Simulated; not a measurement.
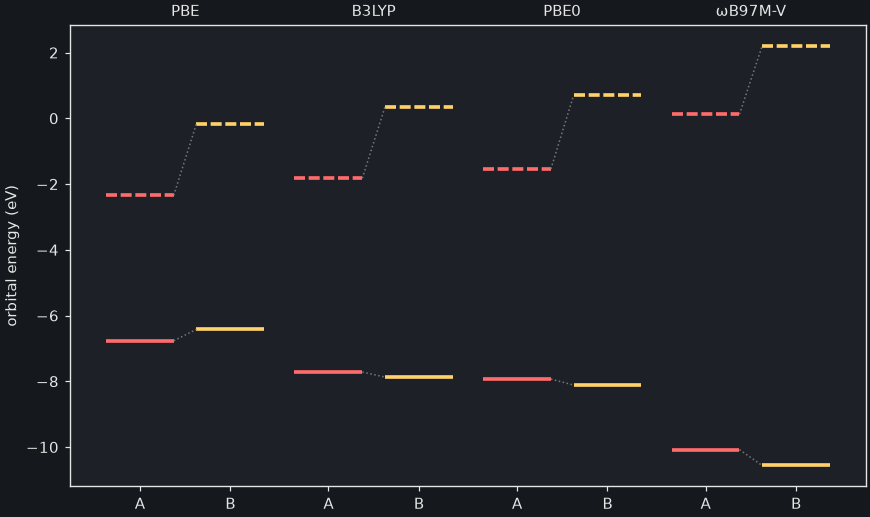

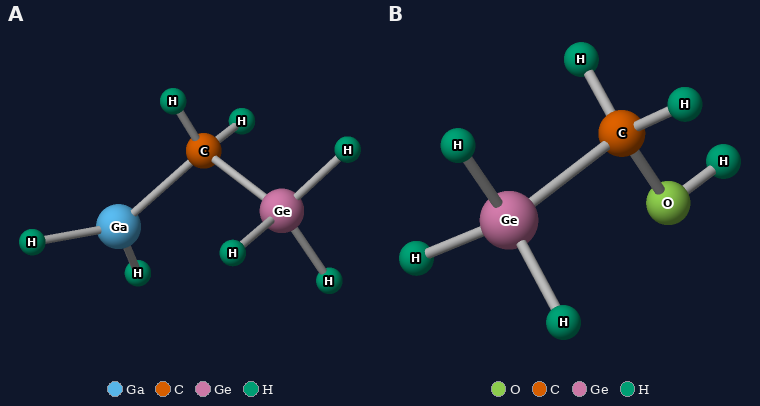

One change: A, CH₇GaGe (SMILES [GaH2][CH2][GeH3]), becomes B, CH₆GeO (SMILES O[CH2][GeH3]). GaH₂ on C is replaced by OH. HOMO (solid) and LUMO (dashed) computed in def2-TZVPP at PBE0-D4/def2-TZVP geometries, both minima by their frequencies, gas phase. Empty levels above zero depend strongly on the basis.

### What does the change do to HOMO and LUMO?

PBE: the HOMO rises by 0.35 eV, the LUMO rises by 2.17 eV, and the separation goes from 4.43 to 6.25 eV. B3LYP: the HOMO falls by 0.15 eV, the LUMO rises by 2.17 eV, and the separation goes from 5.90 to 8.22 eV. PBE0: the HOMO falls by 0.18 eV, the LUMO rises by 2.23 eV, and the separation goes from 6.39 to 8.81 eV. ωB97M-V: the HOMO falls by 0.48 eV, the LUMO rises by 2.07 eV, and the separation goes from 10.20 to 12.76 eV.

### Do the functionals agree on the effect?

Not on every direction; the HOMO shift lies between −0.48 and 0.35 eV and the LUMO shift between 2.07 and 2.23 eV, while the separations themselves differ by up to 6.5 eV between functionals.
